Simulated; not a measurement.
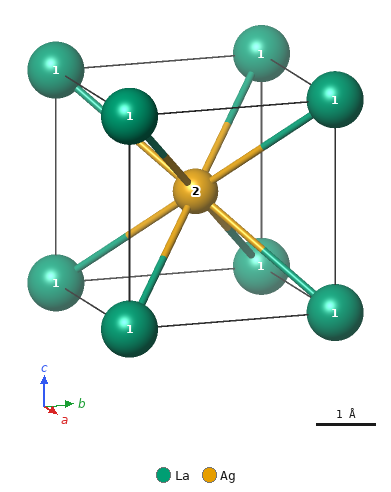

Fig. 1: The input geometry (ball-and-stick view of the cell of the calculation, seen slightly off an axis; atoms are numbered from 1 in the order of the input). An atom can appear more than once, as a periodic image.

# LaAg: single-point calculation

System: LaAg (Pm-3m, 2 atoms in the cell).
Method: DFT, PBE, plane waves, PAW, Ueff = 3 eV on La f, no spin polarisation.

The structure was built on a prototype by a generator; it need not be a known phase. Figures and captions count atoms from 1; the log counts them from 0 in places.

Input:
```yaml
crystal:
  lattice:
    - [3.7600005659, 0.0, 0.0]
    - [0.0, 3.7600005659, 0.0]
    - [0.0, 0.0, 3.7600005659]
  atoms:
    - { symbol: La, position: [0.0, 0.0, 0.0] }
    - { symbol: Ag, position: [0.5, 0.5, 0.5] }
basis:
  ecutwfc: 420
  ecutrho_ratio: 4
kpoints:
  mp_grid: { grid: [10, 10, 10] }
hamiltonian:
  xc: pbe
  hubbard: { sites: [{ species: La, l: f, u_eff: 3.0 }], double_counting: amf }
scf:
  occupations: { method: gaussian, width: 0.05 }
output:
  forces: true
  stress: true
accuracy: low
```

Launch command:
```bash
dft run input.yaml --threads 4 --pin off --max-ram 9216MiB --backend cpu --events-out ev --progress --plain --runs-dir out
```

Log:
```
La: projections on atomic orbitals take those of the free atom [Kr 4d10] 4f0 5s2 5p6 5d1 6s2, of charge +0.00 (hamiltonian.pseudopotentials.projection_atoms); the dataset's partial waves leave at most 1.9e-5 of an orbital's norm unspanned inside its sphere
Ag: projections on atomic orbitals take those of the free atom [Ar 3d10] 4s2 4p6 4d10 5s1, of charge +0.00 (hamiltonian.pseudopotentials.projection_atoms); the dataset's partial waves leave at most 1.2e-5 of an orbital's norm unspanned inside its sphere
Engine: dft, aarch64-unknown-linux-gnu
Pseudopotentials: kind: paw
Pseudopotential: La, paw, valence charge 11, recommended cutoff 420 eV (normal), La.paw
Pseudopotential: Ag, paw, valence charge 19, recommended cutoff 420 eV (normal), Ag.paw
Functional definition: PBE
  parameter kappa = 0.804
  parameter beta = 0.06672455060314922
  exchange = pbe_x(kappa = kappa, mu = beta*pi^2/3)
  correlation = pbe_c(beta = beta)
Crystal: 2 atoms, lattice volume = 53.157 Å³
Basis set: ecut = 420 eV, 1021 PW (Γ), exchange–correlation on 54×54×54 points (8 copies of the dense FFT grid, shifted against one another)
Bands: 19, of which v1, the nominal top of the filled ones, is band 15 counted from 1 (14 counted from 0)
Symmetry: 48 space group operations
Space group: Pm-3m (ITA 221), of the structure as read, at distance tolerance 3.8e-5 Å
k-points: 56 of 1000
Non-local potential: La, projectors of the file, l = 0: 3, l = 1: 2, l = 2: 2, l = 3: 3
Non-local potential: Ag, projectors of the file, l = 0: 3, l = 1: 2, l = 2: 2, l = 3: 1
PAW form: soft (Blöchl's): semilocal exchange-correlation on the pseudo side does not see the compensation charge
PAW one-centre angular grid: La, 590 points (default); XC on 64 Gauss nodes
PAW one-centre angular grid: Ag, 590 points (default); XC on 64 Gauss nodes
Initial density: superposition of atomic densities (chi_scale 0.1, normalization cell, long waves kept (reshape's long-wave potential 0.00 eV rms))
Initial wavefunctions: pseudopotential atomic-orbital guess
Functional: x = pbe(κ = 0.804, μ = 0.2195149727645171), c = pbe(β = 0.06672455060314922)
SCF iter   1: F=—  HF=-13845.744823 eV  |F-HF|=—  |Δ(HF+E_count)|=         —  Δρ=2.23e-1  dr2=4.41e1  ethr=3.10e-3  ⟨swp⟩=3.2  Hψ=3844  notcnv=0
preconditioner: auto → Kerker (q_TF=auto, 2.480 Å⁻¹)  [metal: Δε(μ)=0.011 eV  Ē_g=7.118 eV  σ=0.050 eV  W_gap=0.12  n_scr=18 (ndim 8)  ℏωp=22.8 eV  f_vac=0.000  D(μ)=3.65/eV (n_scr^D=32)]
SCF iter   2: F=—  HF=-13841.896765 eV  |F-HF|=—  |Δ(HF+E_count)|=    3.85e0  Δρ=9.26e-2  dr2=3.37e0  ethr=3.10e-3  ⟨swp⟩=4.1  Hψ=3376  notcnv=0  defer=5
SCF iter   3: F=—  HF=-13841.208067 eV  |F-HF|=—  |Δ(HF+E_count)|=   6.89e-1  Δρ=3.48e-2  dr2=4.26e-1  ethr=3.10e-3  ⟨swp⟩=3.0  Hψ=2625  notcnv=0  defer=6
SCF iter   4: F=—  HF=-13841.143395 eV  |F-HF|=—  |Δ(HF+E_count)|=   6.47e-2  Δρ=4.28e-3  dr2=1.47e-2  ethr=1.42e-3  ⟨swp⟩=3.3  Hψ=2759  notcnv=0  defer=6
SCF iter   5: F=—  HF=-13841.143988 eV  |F-HF|=—  |Δ(HF+E_count)|=   5.93e-4  Δρ=2.77e-3  dr2=6.76e-3  ethr=4.88e-5  ⟨swp⟩=2.3  Hψ=1469  notcnv=0  defer=6
SCF iter   6: F=—  HF=-13841.143147 eV  |F-HF|=—  |Δ(HF+E_count)|=   8.41e-4  Δρ=5.69e-4  dr2=2.56e-4  ethr=2.25e-5  ⟨swp⟩=2.1  Hψ=1638  notcnv=0  defer=6
SCF iter   7: F=—  HF=-13841.143144 eV  |F-HF|=—  |Δ(HF+E_count)|=   2.44e-6  Δρ=1.87e-4  dr2=2.15e-5  ethr=8.55e-7  ⟨swp⟩=2.1  Hψ=1757  notcnv=0  defer=6
SCF iter   8: F=—  HF=-13841.143134 eV  |F-HF|=—  |Δ(HF+E_count)|=   9.81e-6  Δρ=1.99e-5  dr2=3.72e-7  ethr=7.17e-8  ⟨swp⟩=2.2  Hψ=1642  notcnv=0  defer=6
SCF iter   9: F=—  HF=-13841.143134 eV  |F-HF|=—  |Δ(HF+E_count)|=   1.55e-8  Δρ=1.23e-5  dr2=1.52e-7  ethr=3.33e-10  ⟨swp⟩=8.2  Hψ=5617  notcnv=0
SCF iter  10: F=-13841.143134 eV  HF=-13841.143134 eV  |F-HF|=5.31e-10  |Δ(HF+E_count)|=   3.49e-8  Δρ=1.09e-6  dr2=1.01e-9  ethr=3.33e-10  ⟨swp⟩=4.0  Hψ=3798  notcnv=0
SCF 1 converged in 10 iterations: F = -13841.143134 eV  dr2 = 1.01e-9
  greatest PAW one-centre occupation: 1.001 electrons in one spin orbital (limit 2), on the Ag atom at site 1 (counted from 0), in its partial waves of l = 0
```

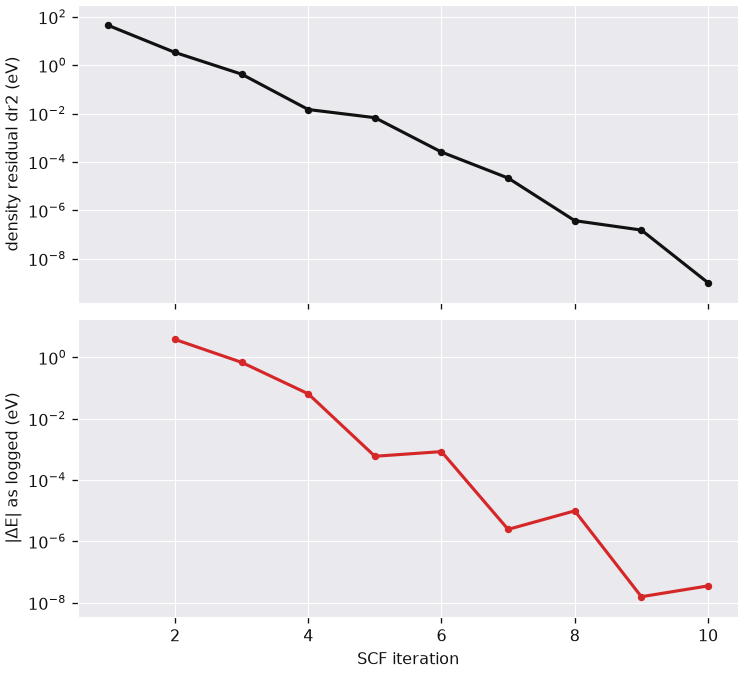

Fig. 2: Convergence of the self-consistent field: density residual dr2 and size of the energy change against the SCF iteration. The residual falls at every step.

```
SCF converged after 10 iterations
Free energy (F): -13841.143134 eV
Harris-Foulkes:  -13841.143134 eV  (|F-HF|=5.31e-10)
Internal energy: -13841.139488 eV  (E = F + TS)
E sigma→0 (E₀):  -13841.141311 eV
Entropy (-TS):   -0.003646 eV (-1.823 meV/atom)
Fermi energy:    13.516753 eV
--- Per-component energies (eV) ---
  E_band       = -335.928210
  E_kinetic    = 720.067660
  E_local      = -3291.494594  (includes V_loc(G=0)·N_el)
  E_nonlocal   = 173.499564
  E_hartree    = 1459.441244
  E_xc         = -324.912470
  E_vxc        = -383.357003  (∫ρ·V_xc dr)
  E_hubbard    = -0.000413  (on-site DFT+U / exact-exchange correction)
  E_vhub       = -0.000825  (the Hubbard potential's part of the band-sum identity)
  E_paw        = -9317.166324  (= ΣΔE_a)
  E_vpaw       = -473.525154  (= ΣTr[D̂ρ^β])
  E_aug_tail   = 0.000308  (compensation charges beyond the density's cutoff)
  E_ewald      = -3260.574464
  E_smearing   = -0.003646  (= −TS)
  E_closure    = -0.000000  (closes the sum)
  Σ components = -13841.143134   (vs F -13841.143134, Δ=0.00e0)
DFT+U double counting: amf (around mean field; hamiltonian.hubbard.double_counting)
--- Forces (eV/Å), atoms counted from 1 ---
  atom   1  La    -0.00000000    -0.00000000     0.00000000
  atom   2  Ag     0.00000000    -0.00000000     0.00000000
  max |Σ_I F_I| component: 1.20e-28 eV/Å
--- Stress (GPa, compression-positive) ---
        3.282655      -0.000000      -0.000000
        0.000000       3.282655       0.000000
        0.000000      -0.000000       3.282655
  P = ⅓ Tr σ = 3.2827 GPa (32.827 kbar)
Occupation matrices written to [file]
```

Results in brief:

- outcome: converged
- space group (tolerance 0.01 Å): Pm-3m (221)
- electrons treated: 30
- free energy: −13841.1431 eV
- Fermi energy: 13.517 eV
- pressure: 3.28 GPa
- largest force (length of the vector): under 0.001 eV/Å
- hardware: 4 threads of Arm Neoverse V1, 24 GiB of memory available, shared host
- wall time: 2 s (CPU time 7.2 s)
- peak memory: 0.43 GiB

Remarks:

Settings chosen away from the usual ones: hamiltonian.hubbard = {"sites": [{"species": "La", "l": "f", "u_eff": 3.0}], "double_counting": "amf"}, accuracy = "low". These settings are looser than, or depart from, a standard set-up, so the numbers are not reference values for this system. The input asks for low accuracy.
